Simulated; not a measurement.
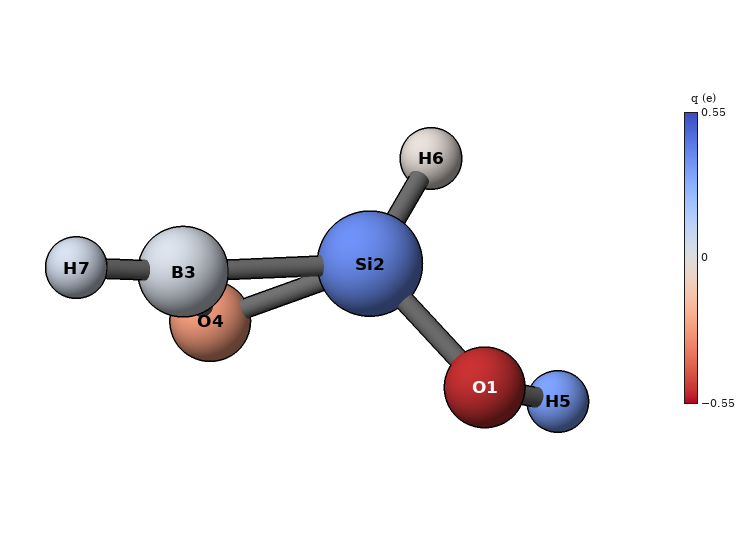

Atoms are coloured by their Mulliken charges. Computed geometry: PBE0-D4/def2-TZVP optimisation. No frequency run is at hand to confirm it as a minimum. Properties computed with RKS PBE0-D4/def2-TZVP.

List the Mulliken charges.

| atom | value (e) |
| --- | --- |
| O1 | −0.50 |
| Si2 | 0.38 |
| B3 | 0.03 |
| O4 | −0.26 |
| H5 | 0.33 |
| H6 | −0.02 |
| H7 | 0.05 |

Mulliken values depend strongly on the basis set and can even reverse the polarity of a bond.

Timing: the PBE0-D4/def2-TZVP relaxation behind this (7 atoms in its input) took 34 s on 2 threads of Arm Neoverse V2. The host was shared, so the time is rough. The program was a development build.
